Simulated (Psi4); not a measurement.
## Single-point calculation of CClF2NSi

- system: CClF2NSi
- method: PBE/def2-TZVP, RKS (Psi4 1.11)

The geometry comes from this level: PBE0-D4/def2-TZVP.

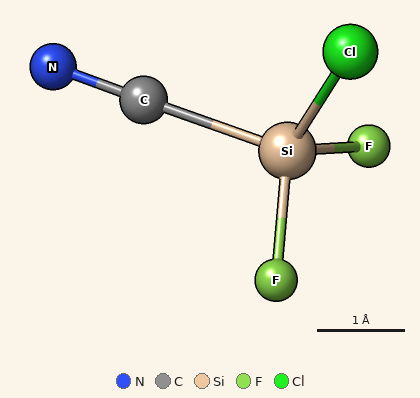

Figure 1. The structure (ball-and-stick view, seen at a tilt).

Input file (job.inp):
```
memory 1600 MB

molecule {
  0 1
  N      1.925400    -1.092200     1.077400
  C      1.030100    -0.609300     0.540000
  Si    -0.394400     0.176700    -0.290300
  F     -1.487900    -0.920300    -0.527700
  F      0.087600     0.719200    -1.679000
  Cl    -1.118900     1.661900     0.833400
  units angstrom
  symmetry c1
}

set basis def2-TZVP
set scf_type df
set guess sadno

e_tot, wfn = energy("pbe", return_wfn=True)
```

Launch command:
```bash
psi4 -n 1 job.inp job.out
```

Output:
```
Psi4 1.11 release

   => Loading Basis Set <=

    Name: DEF2-TZVP
    Role: ORBITAL
    Keyword: BASIS

         ---------------------------------------------------------
                                   SCF
                              RKS Reference
                        1 Threads,   1525 MiB Core
         ---------------------------------------------------------

  ==> Geometry <==

    Molecular point group: c1
    Full point group: C1

    Geometry (in Angstrom), charge = 0, multiplicity = 1:

       Center              X                  Y                   Z               Mass
    ------------   -----------------  -----------------  -----------------  -----------------
         N            2.220341114848    -1.380763807680     1.072165668021    14.003074004430
         C            1.325041114848    -0.897863807680     0.534765668021    12.000000000000
         SI          -0.099458885152    -0.111863807680    -0.295534331979    27.976926534650
         F           -1.192958885152    -1.208863807680    -0.532934331979    18.998403162730
         F            0.382541114848     0.430636192320    -1.684234331979    18.998403162730
         CL          -0.823958885152     1.373336192320     0.828165668021    34.968852682000

  Running in c1 symmetry.

  Rotational constants: A =      0.09481  B =      0.06313  C =      0.05244 [cm^-1]
  Rotational constants: A =   2842.36767  B =   1892.49651  C =   1572.24087 [MHz]
  Nuclear repulsion =  351.977762816507550

  Charge       = 0
  Multiplicity = 1
  Electrons    = 62
  Nalpha       = 31
  Nbeta        = 31

  ==> Algorithm <==

  SCF Algorithm Type is DF.
  DIIS enabled.
  MOM disabled.
  Fractional occupation disabled.
  Guess Type is SADNO.
  Energy threshold   = 1.00e-06
  Density threshold  = 1.00e-06
  Integral threshold = 1.00e-12

  ==> Primary Basis <==

  Basis Set: DEF2-TZVP
    Blend: DEF2-TZVP
    Number of shells: 70
    Number of basis functions: 198
    Number of Cartesian functions: 228
    Spherical Harmonics?: true
    Max angular momentum: 3

  ==> DFT Potential <==

   => LibXC <=

    Version 7.1.2

   => Composite Functional: PBE <=

    PBE GGA Exchange-Correlation Functional

    Deriv               =              1
    GGA                 =           TRUE
    Meta                =          FALSE

    Exchange Hybrid     =          FALSE
    MP2 Hybrid          =          FALSE

   => Exchange Functionals <=

    1.0000     XC_GGA_X_PBE

   => Correlation Functionals <=

    1.0000     XC_GGA_C_PBE

   => LibXC Density Thresholds  <==

    XC_GGA_C_PBE:  1.00E-12
    XC_GGA_X_PBE:  1.00E-15

   => Molecular Quadrature <=

    Radial Scheme          =       TREUTLER
    Pruning Scheme         =           NONE
    Nuclear Scheme         =       TREUTLER

    Blocking Scheme        =         OCTREE
    BS radius alpha        =              1
    Pruning alpha          =              1
    Radial Points          =             75
    Spherical Points       =            302
    Total Points           =         129412
    Total Blocks           =           1051
    Max Points             =            256
    Max Functions          =            183
    Weights Tolerance      =       1.00E-15

   => Loading Basis Set <=

    Name: (DEF2-TZVP AUX)
    Role: JKFIT
    Keyword: DF_BASIS_SCF

  ==> Integral Setup <==

  DFHelper Memory: AOs need 0.162 GiB; user supplied 0.624 GiB.
  SCF_SUBTYPE=INCORE selected. In-core MEM_DF algorithm will be used.
  Using in-core AOs.

  ==> MemDFJK: Density-Fitted J/K Matrices <==

    J tasked:                   Yes
    K tasked:                    No
    wK tasked:                   No
    Memory [MiB]:               639
    Algorithm:                 Core
    Schwarz Cutoff:           1E-12
    Mask sparsity (%):       7.4788
    Fitting Condition:        1E-10

   => Auxiliary Basis Set <=

  Basis Set: (DEF2-TZVP AUX)
    Blend: DEF2-UNIVERSAL-JKFIT
    Number of shells: 176
    Number of basis functions: 562
    Number of Cartesian functions: 678
    Spherical Harmonics?: true
    Max angular momentum: 4

  Cached 100.0% of DFT collocation blocks in 0.493 [GiB].

  Minimum eigenvalue in the overlap matrix is 4.9852825973E-04.
  Reciprocal condition number of the overlap matrix is 8.8167165302E-05.
    Using symmetric orthogonalization.

  ==> Pre-Iterations <==

   -------------------------------------------------------
    Irrep   Nso     Nmo     Nalpha   Nbeta   Ndocc  Nsocc
   -------------------------------------------------------
     A        198     198      31      31      31       0
   -------------------------------------------------------
    Total     198     198      31      31      31       0
   -------------------------------------------------------

  ==> Iterations <==

                           Total Energy        Delta E     RMS |[F,P]|

   @DF-RKS iter   1: -1040.48986358525190   -1.04049e+03   1.14217e-02 DIIS/ADIIS
   @DF-RKS iter   2: -1039.18493997509017    1.30492e+00   1.31763e-02 DIIS/ADIIS
   @DF-RKS iter   3: -1040.91279159779197   -1.72785e+00   7.94191e-03 DIIS/ADIIS
   @DF-RKS iter   4: -1041.59253576584683   -6.79744e-01   4.11608e-03 DIIS/ADIIS
   @DF-RKS iter   5: -1041.84477267530269   -2.52237e-01   2.39054e-03 DIIS/ADIIS
   @DF-RKS iter   6: -1041.93147470004806   -8.67020e-02   4.72133e-04 DIIS/ADIIS
   @DF-RKS iter   7: -1041.93404606128024   -2.57136e-03   2.18626e-04 DIIS/ADIIS
   @DF-RKS iter   8: -1041.93484820119693   -8.02140e-04   4.40771e-05 DIIS
   @DF-RKS iter   9: -1041.93487718520214   -2.89840e-05   1.53121e-05 DIIS
   @DF-RKS iter  10: -1041.93488105488927   -3.86969e-06   4.10755e-06 DIIS
   @DF-RKS iter  11: -1041.93488130923765   -2.54348e-07   1.54981e-06 DIIS
   @DF-RKS iter  12: -1041.93488134843483   -3.91972e-08   3.97160e-07 DIIS
  Energy and wave function converged.

  ==> Post-Iterations <==

   Electrons on quadrature grid:
      Ntotal   =   62.0000187249 ; deviation = 1.872e-05

    Orbital Energies [Eh]
    ---------------------

    Doubly Occupied:

       1A   -100.703674     2A    -65.539471     3A    -24.302084
       4A    -24.302040     5A    -14.022483     6A     -9.936035
       7A     -9.219521     8A     -7.039880     9A     -7.033898
      10A     -7.033838    11A     -5.176639    12A     -3.587707
      13A     -3.587597    14A     -3.586354    15A     -1.153014
      16A     -1.134342    17A     -0.859558    18A     -0.808260
      19A     -0.581095    20A     -0.501423    21A     -0.486018
      22A     -0.464139    23A     -0.430441    24A     -0.423682
      25A     -0.412081    26A     -0.400435    27A     -0.356986
      28A     -0.348665    29A     -0.341276    30A     -0.337908
      31A     -0.332551

    Virtual:

      32A     -0.087959    33A     -0.085743    34A     -0.022868
      35A      0.034366    36A      0.049763    37A      0.055846
      38A      0.079569    39A      0.087620    40A      0.131131
      41A      0.148475    42A      0.191131    43A      0.205615
      44A      0.211688    45A      0.230402    46A      0.248484
      47A      0.248703    48A      0.285578    49A      0.299696
      50A      0.315671    51A      0.323752    52A      0.348720
      53A      0.373784    54A      0.403148    55A      0.415109
      56A      0.435360    57A      0.449790    58A      0.458510
      59A      0.492738    60A      0.497289    61A      0.507026
      62A      0.564323    63A      0.567589    64A      0.590728
      65A      0.616461    66A      0.660210    67A      0.667744
      68A      0.696587    69A      0.704406    70A      0.707982
      71A      0.714253    72A      0.831453    73A      0.864667
      74A      0.898660    75A      0.918788    76A      0.937321
      77A      0.947184    78A      0.972829    79A      0.981045
      80A      0.989638    81A      1.031398    82A      1.094822
      83A      1.097944    84A      1.132615    85A      1.151771
      86A      1.202850    87A      1.223365    88A      1.258122
      89A      1.287715    90A      1.293119    91A      1.307490
      92A      1.381637    93A      1.440668    94A      1.444292
      95A      1.476921    96A      1.502693    97A      1.609683
      98A      1.631995    99A      1.632400   100A      1.682906
     101A      1.687965   102A      1.753979   103A      1.777709
     104A      1.819997   105A      1.857563   106A      1.864970
     107A      1.944276   108A      1.958949   109A      1.984661
     110A      1.994772   111A      2.044448   112A      2.083340
     113A      2.102121   114A      2.110236   115A      2.119016
     116A      2.151374   117A      2.208876   118A      2.244760
     119A      2.339665   120A      2.356683   121A      2.418903
     122A      2.427693   123A      2.428149   124A      2.436064
     125A      2.452089   126A      2.457503   127A      2.499377
     128A      2.545582   129A      2.564219   130A      2.619615
     131A      2.767002   132A      2.790978   133A      2.814672
     134A      2.914331   135A      2.915451   136A      2.944939
     137A      2.993730   138A      3.129000   139A      3.167057
     140A      3.193742   141A      3.210074   142A      3.228674
     143A      3.307834   144A      3.316209   145A      3.411890
     146A      3.526402   147A      3.646220   148A      3.835362
     149A      3.842076   150A      3.906046   151A      3.961345
     152A      4.074207   153A      4.359602   154A      4.361788
     155A      4.480323   156A      4.481699   157A      4.825794
     158A      4.828233   159A      5.298313   160A      5.363635
     161A      5.363638   162A      5.673554   163A      6.089592
     164A      6.132439   165A      6.281459   166A      6.661122
     167A      6.665669   168A      6.674586   169A      6.675183
     170A      6.679423   171A      6.691799   172A      6.698460
     173A      6.732542   174A      6.739213   175A      6.751551
     176A      6.758257   177A      6.824137   178A      6.967627
     179A      7.135500   180A      8.101300   181A      8.122669
     182A      8.131510   183A      8.179435   184A      8.390261
     185A      8.412384   186A      8.423148   187A      8.446970
     188A      8.527706   189A      8.674163   190A     10.516245
     191A     10.528879   192A     10.750435   193A     11.857051
     194A     22.342024   195A     24.684754   196A     31.645919
     197A     56.410366   198A     56.462949

    Final Occupation by Irrep:
              A
    DOCC [    31 ]
    NA   [    31 ]
    NB   [    31 ]

  @DF-RKS Final Energy: -1041.93488134843483

   => Energetics <=

    Nuclear Repulsion Energy =            351.9777628165075498
    One-Electron Energy =               -2140.7780104233988823
    Two-Electron Energy =                 828.7667725541418804
    DFT Exchange-Correlation Energy =     -81.9014062956852911
    Empirical Dispersion Energy =           0.0000000000000000
    VV10 Nonlocal Energy =                  0.0000000000000000
    Total Energy =                      -1041.9348813484348284

Computation Completed

Properties will be evaluated at   0.000000,   0.000000,   0.000000 [a0]

Properties computed using the SCF density matrix

 Multipole Moments:

 ------------------------------------------------------------------------------------
     Multipole            Electronic (a.u.)      Nuclear  (a.u.)        Total (a.u.)
 ------------------------------------------------------------------------------------

 L = 1.  Multiply by 2.5417464519 to convert [e a0] to [Debye]
 Dipole X            :         -2.1513920            1.5101730           -0.6412190
 Dipole Y            :          1.0270093           -0.5214814            0.5055279
 Dipole Z            :         -1.4819973            1.3238881           -0.1581092
 Magnitude           :                                                    0.8316964

 ------------------------------------------------------------------------------------

	total time  =          9 seconds =       0.15 minutes

    Psi4 run time: 0:00:09.38
```

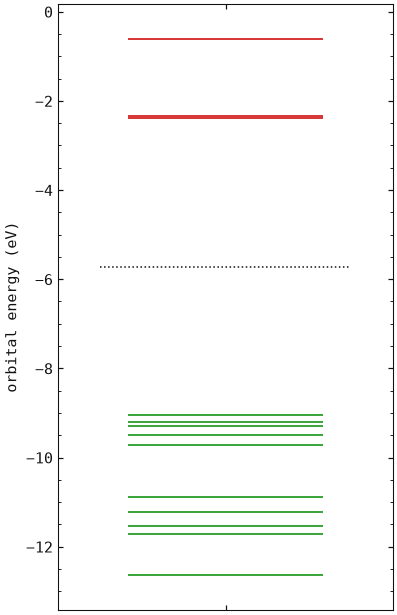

Figure 2. Orbital energies near the frontier; the dotted line parts filled from empty levels, and levels within 0.02 eV of each other stand side by side. Highest filled −9.05 eV, lowest empty −2.39 eV, 6.66 eV apart.

Summary:

| quantity | value |
| --- | --- |
| outcome | converged |
| total energy | −1041.934881 hartree |
| basis functions | 198 |
| HOMO | −9.05 eV |
| LUMO | −2.39 eV |
| dipole moment | 2.11 D |
| hardware | 1 thread of Intel Xeon (Sapphire Rapids), 16 GiB of memory available, shared host |
| wall time | 11 s |
| peak memory | 0.89 GiB |
